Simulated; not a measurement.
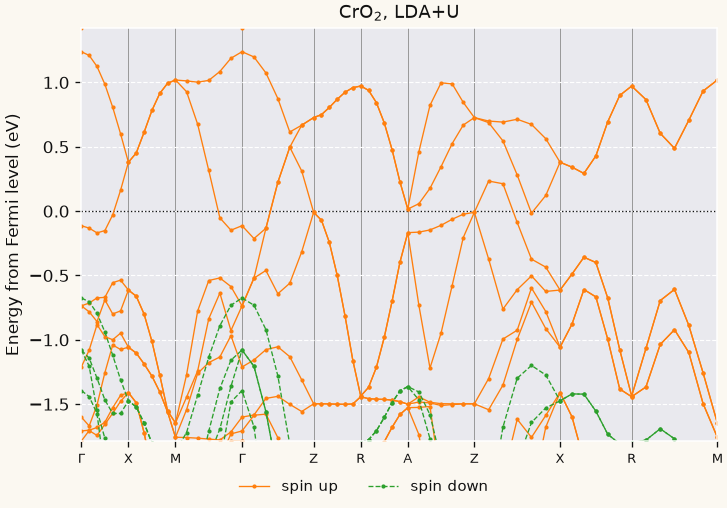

Describe the figure.

Band structure of CrO2, space group P4_2/mnm (No. 136), 6 atoms in the cell. Computed with an electronic-structure code: DFT with LDA, PAW plane waves, Ueff = 3.07 eV on Cr d, spin-polarised, 5×5×8 k mesh, 420 eV cutoff. Energies are counted from the Fermi level. The path runs straight from each named point to the next. The path has few k points, so lines between them are rough.

A half-metal: spin-up bands cross the Fermi level, while the spin-down bands leave a gap of 2.62 eV along the path around it. The cell's moment is 4.0 μB, a whole number as a half-metal requires. At R the nearest levels lie 1.44 eV below and 0.97 eV above the Fermi level.

The structure was built from a prototype or by substitution, so it need not be a known phase. The cell is at −9 GPa in this functional.

Time and hardware: the run behind this (6 atoms in its input) took 48 s (wall time) on one thread (processor not recorded). The program was a development build.
